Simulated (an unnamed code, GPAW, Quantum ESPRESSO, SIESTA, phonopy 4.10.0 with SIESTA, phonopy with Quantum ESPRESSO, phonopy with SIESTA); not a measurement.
# Ca3Re (Fm-3m): modes at Γ in several programs, part 2 of 2

Wanted: relaxed cell and Γ modes of Ca3Re (Fm-3m), from more than one program.

Quantum ESPRESSO 7.5; DFT PBEsol, scalar-relativistic, plane waves, PseudoDojo norm-conserving pseudopotentials (first level; the others are named where they enter).

So far. Step 5 (From forces to phonons, Quantum ESPRESSO PBEsol (own …): The lowest optical mode at Γ lies at 67 cm⁻¹. Step 6 (Displaced cells, SIESTA PBEsol DZP): The largest force components lie between 0.081 and 0.11 eV/Å.

The structure was built from a prototype and need not be the compound's stable phase.

**7. From forces to phonons, SIESTA PBEsol DZP**

Level of this step: DFT PBEsol, numerical atomic orbitals (DZP), PseudoDojo norm-conserving pseudopotentials converted to PSML (phonopy 4.10.0 with SIESTA).

phonons.py reads:

```python
import numpy as np
import phonopy

ph = phonopy.load('phonopy_disp.yaml', produce_fc=False, is_nac=False)
f = np.load('forces.npy')
ph.forces = f - f.mean(axis=1, keepdims=True)
ph.produce_force_constants()
ph.symmetrize_force_constants()
ph.run_qpoints([[0, 0, 0]])
print('THz', np.round(ph.qpoints.frequencies[0], 3))
ph.set_irreps([0, 0, 0], degeneracy_tolerance=0.05)
ph.show_irreps()
```

Run with:

```console
$ python phonons.py
```

The log of the run:

```text
THz [-0.    -0.    -0.     3.98   3.98   3.98   7.529  7.529  7.529  8.205
  8.205  8.205]

-------------------------------
  Irreducible representations
-------------------------------
q-point: [0. 0. 0.]
Point group: m-3m
Point group at q-point: m-3m

Original rotation matrices:

     1         2         3         4         5         6
 --------  --------  --------  --------  --------  --------
  1  0  0  -1  0  0   1  1  1  -1 -1 -1   0  1  0   0 -1  0
  0  1  0   0 -1  0   0  0 -1   0  0  1   1  0  0  -1  0  0
  0  0  1   0  0 -1  -1  0  0   1  0  0  -1 -1 -1   1  1  1

     7         8         9        10        11        12
 --------  --------  --------  --------  --------  --------
  0  0 -1   0  0  1   0  0  1   0  0 -1  -1  0  0   1  0  0
  1  1  1  -1 -1 -1  -1 -1 -1   1  1  1   0 -1  0   0  1  0
  0 -1  0   0  1  0   1  0  0  -1  0  0   1  1  1  -1 -1 -1

    13        14        15        16        17        18
 --------  --------  --------  --------  --------  --------
 -1 -1 -1   1  1  1   0 -1  0   0  1  0   0  0  1   0  0 -1
  0  0  1   0  0 -1  -1  0  0   1  0  0   0  1  0   0 -1  0
  0  1  0   0 -1  0   0  0 -1   0  0  1  -1 -1 -1   1  1  1

    19        20        21        22        23        24
 --------  --------  --------  --------  --------  --------
 -1  0  0   1  0  0  -1 -1 -1   1  1  1   0 -1  0   0  1  0
  0  0 -1   0  0  1   1  0  0  -1  0  0   1  1  1  -1 -1 -1
  0 -1  0   0  1  0   0  0  1   0  0 -1  -1  0  0   1  0  0

    25        26        27        28        29        30
 --------  --------  --------  --------  --------  --------
  1  0  0  -1  0  0   1  1  1  -1 -1 -1   0  1  0   0 -1  0
 -1 -1 -1   1  1  1   0 -1  0   0  1  0   0  0  1   0  0 -1
  0  1  0   0 -1  0   0  0 -1   0  0  1   1  0  0  -1  0  0

    31        32        33        34        35        36
 --------  --------  --------  --------  --------  --------
  0  0 -1   0  0  1  -1 -1 -1   1  1  1   0 -1  0   0  1  0
[...]
37        38        39        40        41        42
 --------  --------  --------  --------  --------  --------
[...]
43        44        45        46        47        48
 --------  --------  --------  --------  --------  --------
[...]
Transformation matrix:

-0.500  0.000 -0.500
 0.000  0.500  0.500
 0.500  0.500  0.000

Rotation matrices after transformation matrix:

     E         i        C4        S4       C4^2       sgh
 --------  --------  --------  --------  --------  --------
[...]
C4        S4       C4^2       sgh       C2        sgd
 --------  --------  --------  --------  --------  --------
[...]
C4^2       sgh       C2        sgd       C3        S6
 --------  --------  --------  --------  --------  --------
[...]
C2        sgd       C3        S6        C4        S4
 --------  --------  --------  --------  --------  --------
[...]
C3        S6        C2        sgd       C3        S6
 --------  --------  --------  --------  --------  --------
[...]
C4        S4        C3        S6        C4        S4
 --------  --------  --------  --------  --------  --------
[...]
0  1  0   0 -1  0   0  0  1   0  0 -1   0  0  1   0  0 -1
  1  0  0  -1  0  0   1  0  0  -1  0  0   0 -1  0   0  1  0

    C3        S6        C2        sgd       C3        S6
 --------  --------  --------  --------  --------  --------
  0 -1  0   0  1  0  -1  0  0   1  0  0   0 -1  0   0  1  0
  0  0  1   0  0 -1   0  0  1   0  0 -1   0  0 -1   0  0  1
 -1  0  0   1  0  0   0  1  0   0 -1  0   1  0  0  -1  0  0

    C2        sgd       C3        S6        C4        S4
 --------  --------  --------  --------  --------  --------
 -1  0  0   1  0  0   0  1  0   0 -1  0   1  0  0  -1  0  0
  0  0 -1   0  0  1   0  0 -1   0  0  1   0  0 -1   0  0  1
  0 -1  0   0  1  0  -1  0  0   1  0  0   0  1  0   0 -1  0

Character table:

  1 (  -0.000): T1u
    ( 3,   0.0) ( 3, 180.0) ( 1,   0.0) ( 1, 180.0) ( 1, 180.0) ( 1,   0.0)
    ( 1,   0.0) ( 1, 180.0) ( 1, 180.0) ( 1,   0.0) ( 1, 180.0) ( 1,   0.0)
    ( 1, 180.0) ( 1,   0.0) ( 1, 180.0) ( 1,   0.0) ( 0,   0.0) ( 0,   0.0)
    ( 1, 180.0) ( 1,   0.0) ( 0,   0.0) ( 0,   0.0) ( 1,   0.0) ( 1, 180.0)
    ( 0,   0.0) ( 0,   0.0) ( 1, 180.0) ( 1,   0.0) ( 0,   0.0) ( 0,   0.0)
    ( 1,   0.0) ( 1, 180.0) ( 0,   0.0) ( 0,   0.0) ( 1,   0.0) ( 1, 180.0)
    ( 0,   0.0) ( 0,   0.0) ( 1, 180.0) ( 1,   0.0) ( 0,   0.0) ( 0,   0.0)
    ( 1, 180.0) ( 1,   0.0) ( 0,   0.0) ( 0,   0.0) ( 1,   0.0) ( 1, 180.0)

  4 (   3.980): T1u
    ( 3,   0.0) ( 3, 180.0) ( 1,   0.0) ( 1, 180.0) ( 1, 180.0) ( 1,   0.0)
    ( 1,   0.0) ( 1, 180.0) ( 1, 180.0) ( 1,   0.0) ( 1, 180.0) ( 1,   0.0)
    ( 1, 180.0) ( 1,   0.0) ( 1, 180.0) ( 1,   0.0) ( 0,   0.0) ( 0,   0.0)
    ( 1, 180.0) ( 1,   0.0) ( 0,   0.0) ( 0,   0.0) ( 1,   0.0) ( 1, 180.0)
    ( 0,   0.0) ( 0,   0.0) ( 1, 180.0) ( 1,   0.0) ( 0,   0.0) ( 0,   0.0)
    ( 1,   0.0) ( 1, 180.0) ( 0,   0.0) ( 0,   0.0) ( 1,   0.0) ( 1, 180.0)
    ( 0,   0.0) ( 0,   0.0) ( 1, 180.0) ( 1,   0.0) ( 0,   0.0) ( 0,   0.0)
    ( 1, 180.0) ( 1,   0.0) ( 0,   0.0) ( 0,   0.0) ( 1,   0.0) ( 1, 180.0)

  7 (   7.529): T2g
[...]
10 (   8.205): T1u
    ( 3,   0.0) ( 3, 180.0) ( 1,   0.0) ( 1, 180.0) ( 1, 180.0) ( 1,   0.0)
    ( 1,   0.0) ( 1, 180.0) ( 1, 180.0) ( 1,   0.0) ( 1, 180.0) ( 1,   0.0)
    ( 1, 180.0) ( 1,   0.0) ( 1, 180.0) ( 1,   0.0) ( 0,   0.0) ( 0,   0.0)
    ( 1, 180.0) ( 1,   0.0) ( 0,   0.0) ( 0,   0.0) ( 1,   0.0) ( 1, 180.0)
    ( 0,   0.0) ( 0,   0.0) ( 1, 180.0) ( 1,   0.0) ( 0,   0.0) ( 0,   0.0)
    ( 1,   0.0) ( 1, 180.0) ( 0,   0.0) ( 0,   0.0) ( 1,   0.0) ( 1, 180.0)
    ( 0,   0.0) ( 0,   0.0) ( 1, 180.0) ( 1,   0.0) ( 0,   0.0) ( 0,   0.0)
    ( 1, 180.0) ( 1,   0.0) ( 0,   0.0) ( 0,   0.0) ( 1,   0.0) ( 1, 180.0)
```

Worked out from the results:

* highest optical zone-centre mode (no LO-TO term): 273.7 cm⁻¹
* lowest optical zone-centre mode: 132.8 cm⁻¹

No LO-TO term; unit eigenvectors of the mass-weighted matrix. Modes at Γ, with each element's share of the kinetic energy:

```tsv
mode	frequency (cm⁻¹)	symmetry	Re %	Ca %
1	0.0	T1u	61	39
2	0.0	T1u	61	39
3	0.0	T1u	61	39
4	132.8	T1u	37	63
5	132.8	T1u	37	63
6	132.8	T1u	37	63
7	251.2	T2g	0	100
8	251.2	T2g	0	100
9	251.2	T2g	0	100
10	273.7	T1u	2	98
11	273.7	T1u	2	98
12	273.7	T1u	2	98
```

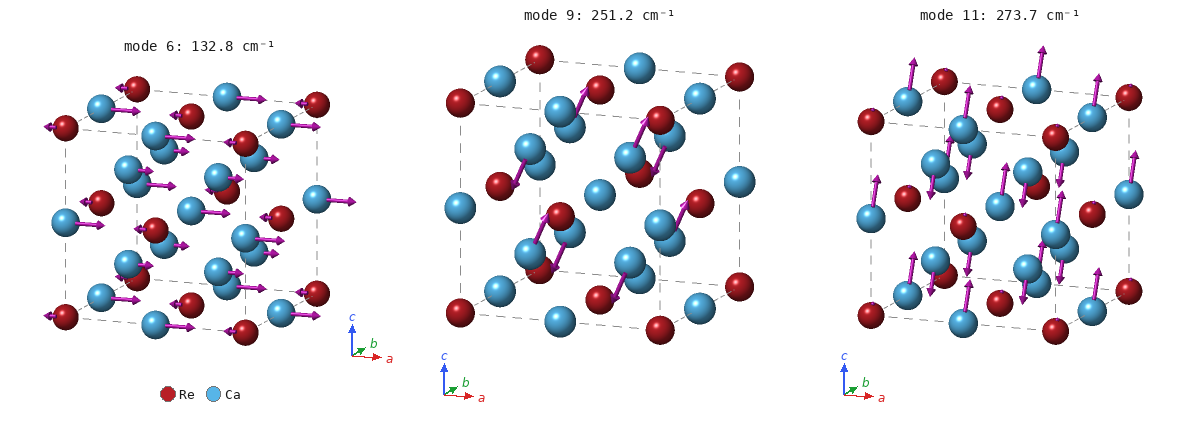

Displacement patterns of modes 6, 9 and 11 at Γ; arrows are exaggerated. Some periodic images of atoms are drawn too.

The highest optical mode goes from 209 cm⁻¹ in the first level to 274 cm⁻¹ in the same cell.

**8. Side by side: Quantum ESPRESSO PBEsol PseudoDojo 60 (own cell) and SIESTA PBEsol DZP**

Both runs label their modes, so like is set beside like.

Numbers from this step:

* root-mean-square difference: 61.97 cm⁻¹
* largest difference: 65.97 cm⁻¹

Optical modes, paired by symmetry label. Frequencies side by side, by row:

```tsv
q (reciprocal lattice)	mode	Quantum ESPRESSO PBEsol PseudoDojo 60 (own cell) (cm⁻¹)	SIESTA PBEsol DZP (cm⁻¹)
0 0 0	4	66.78	132.8
0 0 0	5	66.78	132.8
0 0 0	6	66.78	132.8
0 0 0	7	196.6	251.2
0 0 0	8	196.6	251.2
0 0 0	9	196.6	251.2
0 0 0	10	208.9	273.7
0 0 0	11	208.9	273.7
0 0 0	12	208.9	273.7
```

The largest difference on the solved modes is 66.0 cm⁻¹, 32 % of the first level's highest frequency, on a mode that goes from 67 to 133 cm⁻¹. With one functional a miss of this size is no scatter between programs: it points to the atomic-orbital basis or the pseudopotentials of the second run.

**9. Displaced cells, GPAW LDA dzp**

Atomic orbitals (dzp) on a grid make a smaller and less complete basis than plane waves.

This step: DFT LDA, scalar-relativistic, numerical atomic orbitals (dzp), GPAW PAW setups (GPAW 26.7.0).

forces.py reads:

```python
import os
import numpy as np
from ase.io import read, write
from gpaw import GPAW, FermiDirac
from glob import glob
from ase.parallel import parprint, world

def calculator(label):
    return GPAW(mode='lcao', basis='dzp', h=0.14, xc='LDA', kpts={'size': (10, 10, 10), 'gamma': True},
                occupations=FermiDirac(0.1), convergence={'density': 1e-7}, maxiter=200, txt=label + '.txt')

forces = []
for name in sorted(glob('POSCAR-*')):
    atoms = read(name, format='vasp')
    atoms.calc = calculator(name.replace('POSCAR', 'disp'))
    forces.append(atoms.get_forces())
    parprint(name, 'energy', round(atoms.get_potential_energy(), 6), 'eV  largest force', round(float(abs(forces[-1]).max()), 5), 'eV/A', flush=True)
if world.rank == 0:
    np.save('forces.npy', np.array(forces))
```

POSCAR reads:

```
Re Ca
 1.0000000000000000
    -3.6822750999999978    0.0000000000000000    3.6822750999999991
     0.0000000000000000    3.6822750999999974    3.6822750999999987
    -3.6822750999999987    3.6822750999999991    0.0000000000000000
 Re  Ca 
   1   3
Direct
  0.0000000000000000  0.0000000000000000  0.0000000000000000
  0.5000000000000001  0.5000000000000000  0.4999999999999999
  0.7500000000000001  0.7499999999999999  0.7499999999999999
  0.2500000000000001  0.2500000000000000  0.2500000000000000
```

displace.py reads:

```python
import phonopy
from phonopy.interface.calculator import read_crystal_structure, write_supercells_with_displacements

cell, info = read_crystal_structure('POSCAR', interface_mode='vasp')
ph = phonopy.Phonopy(cell, supercell_matrix=[1, 1, 1], primitive_matrix='P')
ph.generate_displacements(distance=0.02)
write_supercells_with_displacements('vasp', ph.supercell, ph.supercells_with_displacements)
ph.save('phonopy_disp.yaml')
print(len(ph.supercells_with_displacements), 'displaced supercells of', len(ph.supercell), 'atoms')
```

Run with:

```console
$ python displace.py
$ mpirun -n 4 gpaw python forces.py
```

The log of the run:

```text

```

The run was cut off at its time limit.

The time allotted to this level ran out, so this level gives no phonons.

**10. The ladder**

Results are set side by side.

Optical modes at the zone centre, no LO-TO term. Levels:

```tsv
level	volume (Å³/atom)	highest (cm⁻¹)	median (cm⁻¹)	lowest optical (cm⁻¹)	imaginary modes
Quantum ESPRESSO PBEsol PseudoDojo 60 (own cell)	24.96	208.9	196.6	66.8	0
SIESTA PBEsol DZP	24.96	273.7	251.2	132.8	0
```

The highest mode spans 208.9 to 273.7 cm⁻¹ over the rows.

**11. Outcome**

```yaml
space_group_after_relaxation: Fm-3m
highest_and_lowest_optical_mode_quantum_espresso_pbesol_pseudodojo_60_own_cell: 209 and 67 cm⁻¹
highest_and_lowest_optical_mode_siesta_pbesol_dzp: 274 and 133 cm⁻¹
highest_optical_zone_centre_mode_no_lo_to_term_first_level: 208.9 cm⁻¹
```

**Reading.** With Quantum ESPRESSO PBEsol the optical modes of Ca3Re at the zone centre run from 67 to 209 cm⁻¹, so it is stable at Γ. In the first level's cell, SIESTA PBEsol DZP misses Quantum ESPRESSO PBEsol PseudoDojo 60 by 30 % of its highest frequency (root mean square). No phonons were obtained from GPAW LDA dzp. No row of the table has an imaginary mode at the zone centre; other wavevectors were not solved. These are harmonic frequencies at zero temperature: anharmonic shifts and linewidths and thermal expansion are left out. Spin-orbit coupling is left out, which can matter for the heavy elements here. In a metal the frequencies hang on the k mesh and the smearing, most of all near Kohn anomalies. The runs are without spin polarisation, although the cell has an odd electron count or an open d or f shell, so a magnetic state was not tested. The unnamed code's run uses PAW files made for PBE under another functional. The structure is a hypothetical one, built on a prototype. The electrons are smeared by 0.1 eV in the forces, which acts like an electron temperature; in a metal or semimetal, modes can move by several per cent with it and with the k mesh.

[Host names and launcher messages were left out of these logs when they were recorded.]

[Logs are printed without paths, hosts, clocks, repeated set-up lines and the standing remarks that a program may print on its own settings, such as how far it seeks lower states.]

[Hosts, paths, dates, database ids (printed as entryN), source tags and the programs' standing remarks are cut or masked in the printed files.]
